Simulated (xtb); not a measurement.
## Energy and gradient calculation, with input and output: Al2F6

Al2F6, computed with GFN0-xTB (xtb 6.7.1).

A bond length was changed on purpose from its optimised value.

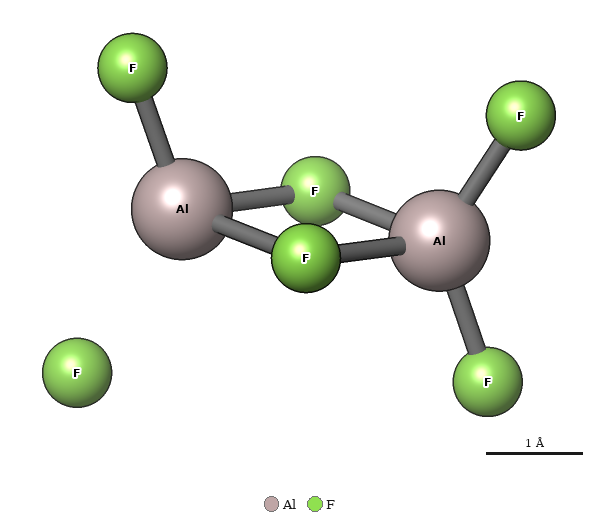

Fig. 1: The input geometry (ball-and-stick view, seen at a tilt). Sticks mark near contacts. Bond lengths as drawn: Al–F 1.62 to 1.79 Å.

### Results in brief

| quantity | value |
| --- | --- |
| outcome | converged |
| electrons treated | 48 |
| total energy | −26.136126 hartree |
| dispersion energy | −0.002074 hartree |
| basis functions | 44 |
| largest force | 2.916 eV/Å |
| HOMO | −11.90 eV |
| LUMO | −6.41 eV |
| dipole moment | 2.65 D |
| hardware | 1 thread of Intel Xeon @ 2.50GHz (Skylake/Cascade Lake), 192 GiB of memory available, shared host |
| peak memory | 0.071 GiB |

### Input file (input.xyz)
```
8

Al    -0.145030    -0.438377    -1.551612
F     -0.468020     0.436323    -2.879322
F      0.123020    -2.029687    -1.387942
F      1.048150     0.450733    -0.557392
Al    -0.054360     0.967513     0.758908
F      0.377480    -0.178870     2.474790
F     -0.330120     2.558933     0.608898
F     -1.248740     0.085383    -0.238262
```

### File .CHRG
```
0
```

### File .UHF
```
0
```

Launch command:
```bash
xtb --gfn 0 --grad --json -- input.xyz | tee input.out
```

### What the program printed
```
* xtb version 6.7.1
   ID    Z sym.   atoms
    1   13 Al     1, 5
    2    9 F      2-4, 6-8

           -------------------------------------------------
          |                Calculation Setup                |
           -------------------------------------------------

          program call               : xtb --gfn 0 --grad --json -- input.xyz
          coordinate file            : input.xyz
          omp threads                :                     1

           -------------------------------------------------
          |                 G F N 0 - x T B                 |
           -------------------------------------------------

      * Hamiltonian:
        H0-scaling (s, p, d)           2.000000    2.486800    2.270000
        zeta-weighting                 1.000000
      * Dispersion:
        s8                             2.850000
        a1                             0.800000
        a2                             4.600000
        s9                             0.000000
      * Repulsion:
        kExp                           1.500000
        rExp                           1.000000
      * Coulomb:
        alpha                          0.000000
        third order                    atomic
        anisotropic                    false
      * Polar bond correction:
        rad-shift                      0.053700
        strength                      -0.012900
        en-exp                         3.484700
        en-scale                       0.509700

          ...................................................
          :                      SETUP                      :
          :.................................................:
          :  # basis functions                  44          :
          :  # atomic orbitals                  42          :
          :  # shells                           18          :
          :  # electrons                        48          :
          :  electronic temp.          300.0000000     K    :
          :  accuracy                    1.0000000          :
          :  -> integral cutoff          0.2500000E+02      :
          :  -> integral neglect         0.1000000E-07      :
          ...................................................
  Checking positiv definite overlap ...  done.

         #    Occupation            Energy/Eh            Energy/eV
      -------------------------------------------------------------
         1        2.0000           -0.8558192             -23.2880
       ...           ...                  ...                  ...
        18        2.0000           -0.4425885             -12.0434
        19        2.0000           -0.4421695             -12.0320
        20        2.0000           -0.4418655             -12.0238
        21        2.0000           -0.4417862             -12.0216
        22        2.0000           -0.4412581             -12.0072
        23        2.0000           -0.4412029             -12.0057
        24        2.0000           -0.4373507             -11.9009 (HOMO)
        25                         -0.2355386              -6.4093 (LUMO)
        26                         -0.1783617              -4.8535
        27                         -0.1677983              -4.5660
        28                         -0.1537314              -4.1832
        29                         -0.1070426              -2.9128
       ...                                ...                  ...
        42                          3.5371630              96.2511
      -------------------------------------------------------------
                  HL-Gap            0.2018121 Eh            5.4916 eV
             Fermi-level            0.0000000 Eh            0.0000 eV

 EHT (total)                   0 d,  0 h,  0 min,  0.007 sec
 EHT setup                      ...        0 min,  0.000 sec (  1.874%)
 Coordination number            ...        0 min,  0.000 sec (  0.464%)
 EEQ model density              ...        0 min,  0.000 sec (  0.648%)
 D4 Dispersion                  ...        0 min,  0.000 sec (  1.816%)
 Integral evaluation            ...        0 min,  0.002 sec ( 30.344%)
 Cholesky factorization         ...        0 min,  0.000 sec (  1.258%)
 Zeroth order Hamiltonian       ...        0 min,  0.001 sec ( 10.476%)
 Gradient calculation           ...        0 min,  0.003 sec ( 50.171%)

         :::::::::::::::::::::::::::::::::::::::::::::::::::::
         ::                     SUMMARY                     ::
         :::::::::::::::::::::::::::::::::::::::::::::::::::::
         :: total energy             -26.136126024484 Eh    ::
         :: gradient norm              0.082797842335 Eh/a0 ::
         :: HOMO-LUMO gap              5.491587029758 eV    ::
         ::.................................................::
         :: H0 energy                -26.054837141148 Eh    ::
         :: repulsion energy           0.087979888612 Eh    ::
         :: electrostat energy        -0.167194886869 Eh    ::
         :: -> Gsolv                   0.000000000000 Eh    ::
         ::    -> Gsasa                0.000000000000 Eh    ::
         ::    -> Gshift               0.000000000000 Eh    ::
         :: dispersion energy         -0.002073885079 Eh    ::
         :: short-range corr.          0.000000000000 Eh    ::
         :: add. restraining           0.000000000000 Eh    ::
         :: total charge               0.000000000000 e     ::
         :::::::::::::::::::::::::::::::::::::::::::::::::::::

           -------------------------------------------------
          |                Property Printout                |
           -------------------------------------------------

    * Orbital Energies and Occupations

         #    Occupation            Energy/Eh            Energy/eV
      -------------------------------------------------------------
         1        2.0000           -0.8558192             -23.2880
       ...           ...                  ...                  ...
        12        2.0000           -0.4464549             -12.1487
        13        2.0000           -0.4460979             -12.1389
        14        2.0000           -0.4445474             -12.0967
        15        2.0000           -0.4431711             -12.0593
        16        2.0000           -0.4431617             -12.0590
        17        2.0000           -0.4428119             -12.0495
        18        2.0000           -0.4425885             -12.0434
        19        2.0000           -0.4421695             -12.0320
        20        2.0000           -0.4418655             -12.0238
        21        2.0000           -0.4417862             -12.0216
        22        2.0000           -0.4412581             -12.0072
        23        2.0000           -0.4412029             -12.0057
        24        2.0000           -0.4373507             -11.9009 (HOMO)
        25                         -0.2355386              -6.4093 (LUMO)
        26                         -0.1783617              -4.8535
        27                         -0.1677983              -4.5660
        28                         -0.1537314              -4.1832
        29                         -0.1070426              -2.9128
        30                         -0.0902415              -2.4556
        31                         -0.0642730              -1.7490
        32                         -0.0493391              -1.3426
        33                          0.0152055               0.4138
        34                          0.0278047               0.7566
        35                          0.4076407              11.0925
       ...                                ...                  ...
        42                          3.5371630              96.2511
      -------------------------------------------------------------
                  HL-Gap            0.2018121 Eh            5.4916 eV
             Fermi-level            0.0000000 Eh            0.0000 eV

     #   Z          covCN         q      C6AA      α(0)
     1  13 Al       3.526     0.457   134.580    22.590
     2   9 F        0.672    -0.162    10.918     3.808
     3   9 F        0.672    -0.163    10.922     3.809
     4   9 F        1.338    -0.136    10.632     3.755
     5  13 Al       3.439     0.443   135.020    22.627
     6   9 F        0.586    -0.141    10.740     3.780
     7   9 F        0.672    -0.163    10.929     3.810
     8   9 F        1.338    -0.136    10.632     3.755

 Mol. C6AA /au·bohr⁶  :       1726.939381
 Mol. C8AA /au·bohr⁸  :      90688.680401
 Mol. α(0) /au        :         67.934337

Wiberg/Mayer (AO) data.
largest (>0.10) Wiberg bond orders for each atom

 ---------------------------------------------------------------------------
     #   Z sym  total        # sym  WBO       # sym  WBO       # sym  WBO
 ---------------------------------------------------------------------------
     1  13 Al   2.824 --     3 F    0.897     2 F    0.897     4 F    0.508
                             8 F    0.503
     2   9 F    0.904 --     1 Al   0.897
     3   9 F    0.903 --     1 Al   0.897
     4   9 F    1.095 --     5 Al   0.538     1 Al   0.508
     5  13 Al   2.605 --     7 F    0.933     6 F    0.584     8 F    0.543
                             4 F    0.538
     6   9 F    0.596 --     5 Al   0.584
     7   9 F    0.938 --     5 Al   0.933
     8   9 F    1.095 --     5 Al   0.543     1 Al   0.503
 ---------------------------------------------------------------------------

Topologies differ in total number of bonds
Writing topology from bond orders to xtbtopo.mol

 dipole moment from electron density (au)
     X       Y       Z
  -0.2114   0.5382  -0.8695  total (Debye):    2.654

           -------------------------------------------------
          | TOTAL ENERGY              -26.136126024484 Eh   |
          | GRADIENT NORM               0.082797842335 Eh/α |
          | HOMO-LUMO GAP               5.491587029758 eV   |
           -------------------------------------------------

------------------------------------------------------------------------
------------------------------------------------------------------------
 total:
 *  cpu-time:     0 d,  0 h,  0 min,  0.028 sec
 * ratio c/w:     0.735 speedup
 SCF:
 *  cpu-time:     0 d,  0 h,  0 min,  0.007 sec
 * ratio c/w:     0.403 speedup
```

### Standard error
```
normal termination of xtb
```

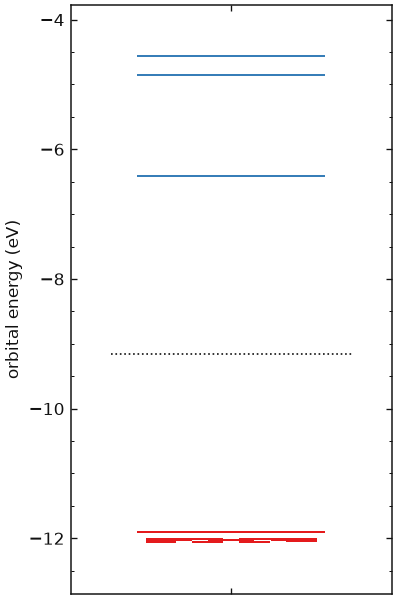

Fig. 2: Orbital energies near the frontier; the dotted line parts filled from empty levels, and levels within 0.02 eV of each other stand side by side. Highest filled −11.90 eV, lowest empty −6.41 eV, 5.49 eV apart.
